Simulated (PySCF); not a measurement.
C2H3AlS: single-point calculation

- system: C2H3AlS
- method: RHF-CCSD(T), frozen core/def2-TZVPP, density fitting (PySCF 2.14.0)

The geometry comes from this level: PBE0-D4/def2-TZVP.

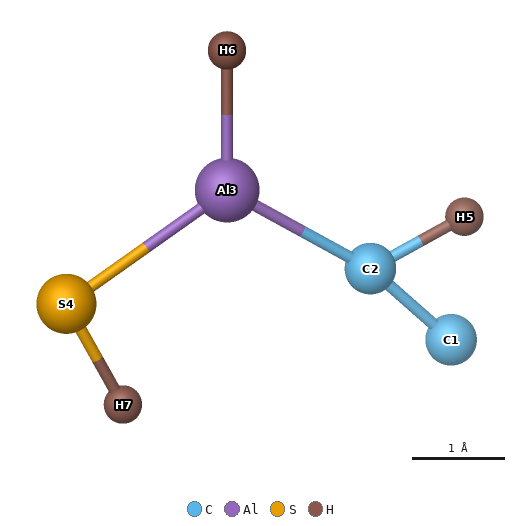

**Figure 1.** The structure (ball-and-stick view, seen at a tilt; atoms are numbered from 1 in the order of the input). Sticks mark near contacts. Bond lengths as drawn: Al–C 1.92 Å, Al–H 1.57 Å, Al–S 2.17 Å, C–C 1.27 Å, C–H 1.19 Å and H–S 1.35 Å.

Input
```python
import json, numpy as np
from pyscf import gto, scf, dft, mp, cc
EV, BOHR = 27.211386245988, 0.529177210903
mol = gto.M(atom="""
C -1.978019 -0.420192 -0.161483
C -0.837581 -0.260106 0.369205
Al 0.996988 0.108142 0.815702
S 2.251118 0.882852 -0.773564
H -1.628896 -0.687492 1.147109
H 1.555093 -0.141625 2.261551
H 1.250064 0.862382 -1.671616
""", basis="def2-tzvpp", charge=0, spin=0, max_memory=4335, verbose=0)
def mean_field(mol, dm=None):
    mf = scf.RHF(mol).density_fit()
    mf.conv_tol = 1e-9
    mf.kernel(dm0=dm)
    if not mf.converged: mf = mf.newton().run(mf.mo_coeff, mf.mo_occ)
    assert mf.converged
    return mf
def d4(mol):
    return 0.0, np.zeros((7, 3))
def energy_and_gradient(mol, dm=None):
    mf = mean_field(mol, dm); e, g = d4(mol)
    return mf, (mf.e_tot + e) * EV, (mf.nuc_grad_method().kernel()[:7] + g) * EV / BOHR
out = {}
mf = mean_field(mol); frozen = 12
print(f"Hartree-Fock energy {mf.e_tot * EV:.6f} eV")
m2 = mp.MP2(mf, frozen=frozen or None).run()
out.update(reference=mf.e_tot * EV, same_spin=m2.e_corr_ss * EV, opposite_spin=m2.e_corr_os * EV, energy=m2.e_tot * EV, converged=True, frozen=frozen)
print(f"MP2 correlation {m2.e_corr * EV:.6f} eV")
c = cc.CCSD(mf, frozen=frozen or None); c.conv_tol = 1e-7; c.max_cycle = 80; eris = c.ao2mo(); c.kernel(eris=eris); t = c.ccsd_t(eris=eris)
t1 = c.t1 if isinstance(c.t1, tuple) else (c.t1, c.t1); t2 = c.t2 if isinstance(c.t2, tuple) else (c.t2,)
T1 = np.sqrt(sum((a**2).sum() for a in t1) / 2 / (mol.nelectron - 2 * frozen))
print(f"CCSD correlation {c.e_corr * EV:.6f} eV, (T) {t * EV:.6f} eV, T1 diagnostic {T1:.4f}")
out.update(ccsd=c.e_corr * EV, triples=t * EV, t1=T1, largest_double=max(abs(a).max() for a in t2 if a.size), energy=(c.e_tot + t) * EV, converged=bool(c.converged))
out['triplet_stable'] = bool(mf.stability(internal=False, external=True, return_status=True)[3])
out['s2'] = mf.spin_square()[0]; out['nelec'] = mol.nelec
print(f"Total energy {out['energy']:.6f} eV, <S^2> {out['s2']:.4f}")
json.dump(out, open("out.json", "w"), default=float)
```

Machine: 2 threads of Intel Xeon @ 2.60GHz, 23 GiB of memory available, shared host.

Launch command:
```bash
OMP_NUM_THREADS=2 python run.py
```

Log
```
Hartree-Fock energy -19508.206436 eV
MP2 correlation -14.628476 eV
CCSD correlation -15.787178 eV, (T) -0.796266 eV, T1 diagnostic 0.0141
Total energy -19524.789880 eV, <S^2> 0.0000
```

Summary

```csv
quantity,value
outcome,converged
total energy,−19524.7899 eV
mean-field energy,−19508.2064 eV
CCSD correlation,−15.7872 eV
(T) correction,−0.7963 eV
T1 diagnostic,0.014
wall time,3.6 min (CPU time 6.9 min)
peak memory,1.7 GiB
```
